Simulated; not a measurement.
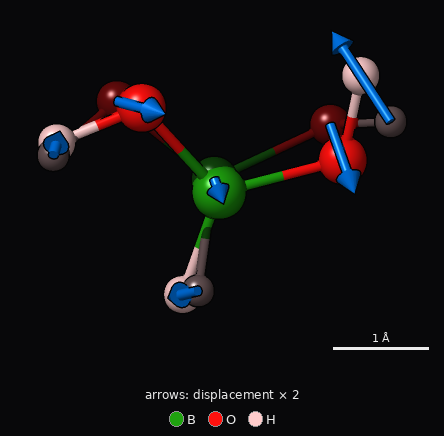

A relaxation of BH3O2. The starting structure is drawn faded, the final one solid; blue arrows show the displacements, magnified 2 times. The two geometries are superimposed by the best rigid fit.

A ball-and-stick model, seen at a tilt.

The run prepares the start of a later molecular dynamics calculation, from a guessed geometry.

Method: RKS PBE-D4/6-31G*.

Input
```yaml
crystal:
  periodic: [false, false, false]
  atoms:
    - { symbol: B, position_ang: [0.0, 0.0, 0.0] }
    - { symbol: O, position_ang: [0.0, 0.0, 1.41] }
    - { symbol: H, position_ang: [-0.9095, -0.2814, 1.7471] }
    - { symbol: O, position_ang: [1.2211, 0.0, -0.705] }
    - { symbol: H, position_ang: [1.5209, -0.9519, -0.8599] }
    - { symbol: H, position_ang: [-1.0305, 0.0, -0.595] }
basis:
  gaussian: { orbitals: "6-31G*" }
hamiltonian:
  xc: pbe
  dispersion: d4
relax:
  f_tol: 0.02
  max_steps: 40
output:
  orbitals: {}
```

Launched with:
```bash
dft run input.yaml --threads 1 --pin off --max-ram 2048MiB --backend cpu --events-out ev --progress --plain --runs-dir out
```

**Describe the change and its energy.**

The largest move after the best rigid fit is that of H5, 0.61 Å. Largest moves by element: H 0.61 Å, O 0.46 Å, B 0.17 Å. Some distances before and after: B1–O4 1.410 → 1.368 Å, O2–H3 1.010 → 0.975 Å, B1–O2 1.410 → 1.378 Å, O4–H5 1.010 → 0.980 Å. Bond angles that change, for instance: O2–B1–H6 120.0° → 122.9°, O4–B1–H6 120.0° → 117.7°. Among other motions, groups turn about B1–O4 by about 90°. The energy falls by 15.8 kcal/mol in 7 accepted moves (8 points after the start). Largest force component: 1.4 eV/Å at the start, 0.0093 eV/Å at the end. The line search rejected the trial step at point 6 of the run, counted from 0.

The PBE-D4/6-31G* relaxation behind this (6 atoms in its input) needed 9.4 s of wall time on one thread of Arm Neoverse V1, with a peak memory of 0.1 GiB. The host was shared with other jobs. The program was a development build.
